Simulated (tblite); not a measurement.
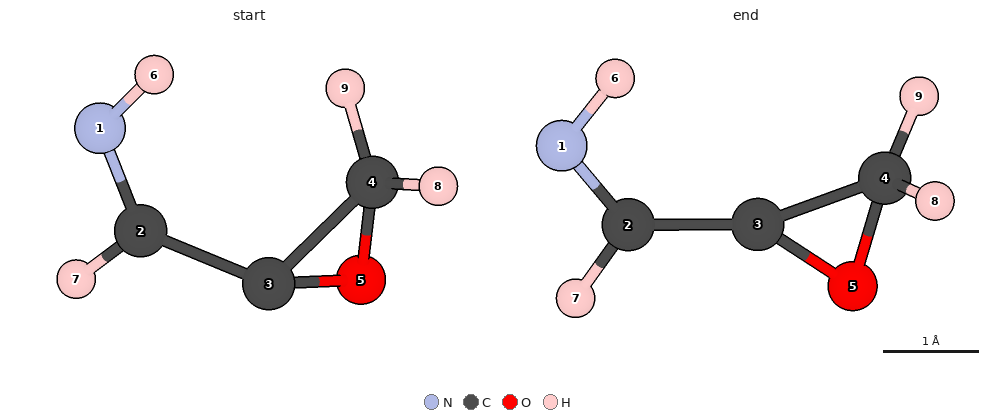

The structure of C3H4NO (multiplicity 2) before (left) and after (right) a relaxation, at one scale.

A ball-and-stick model, seen at a tilt.

All numbers below come from GFN2-xTB geometry optimisation, gas phase in tblite. 

Question: What changed between the two?

Answer: After 39 geometry steps the energy has fallen by 20.3 kcal/mol. H9 moves most after the best rigid fit: 0.83 Å. Largest moves by element: H 0.83 Å, C 0.71 Å, N 0.46 Å, O 0.10 Å. Some distances before and after: C2–C3 1.473 → 1.373 Å, C3–C4 1.528 → 1.438 Å, C4–O5 1.389 → 1.442 Å, C3–O5 1.379 → 1.335 Å. Bond angles that change, for instance: C2–C3–C4 112.7° → 155.0°, C2–C3–O5 122.3° → 142.5°, C2–N1–H6 123.2° → 113.6°.

Timing: the GFN2-xTB geometry optimisation behind this (9 atoms in its input) needed 0.09 s (wall time) on one thread of Arm Neoverse V2, with a peak memory of 0.17 GiB. The host was shared with other jobs.
